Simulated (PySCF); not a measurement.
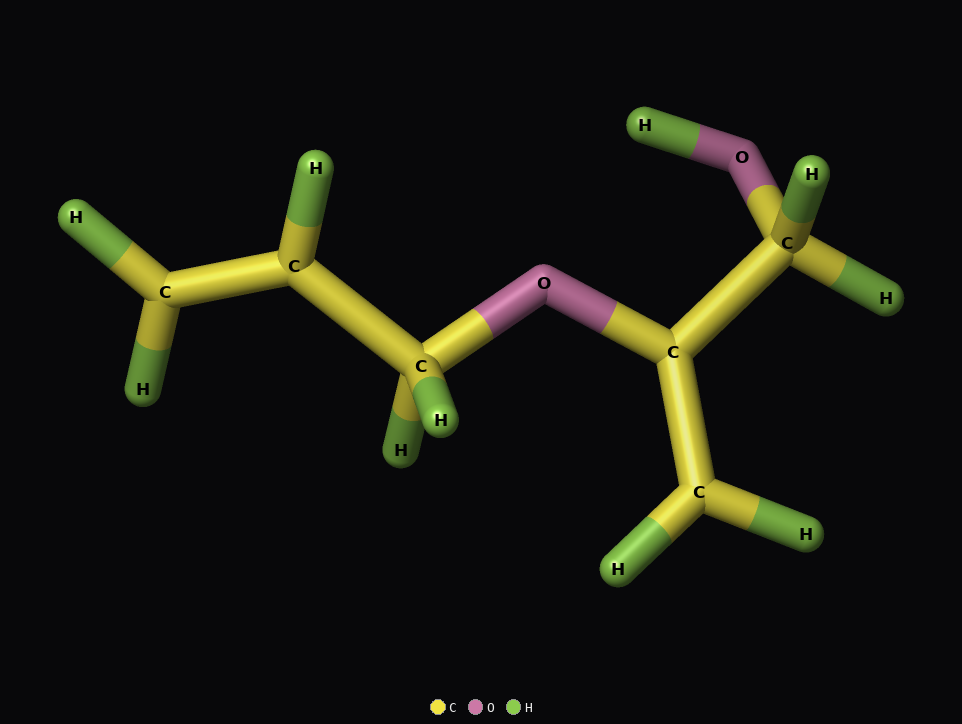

Geometry: an end point of a reaction path computed with GFN2-xTB. Level of theory: PBE0/pcSseg-1, gas phase (PySCF 2.14.0).

Predict the main results.

The species is C6H10O2 (`C=CCOC(=C)CO`).
- dipole moment: 2.56 D
- HOMO energy (Kohn–Sham orbital): −6.94 eV
- LUMO energy (Kohn–Sham orbital): −0.09 eV
- HOMO–LUMO gap: 6.84 eV

The PBE0/pcSseg-1 NMR shielding run behind this (18 atoms in its input) took 34 s of wall time on one thread of AMD EPYC 7R43, with a peak memory of 0.83 GiB. The host was shared with other jobs.
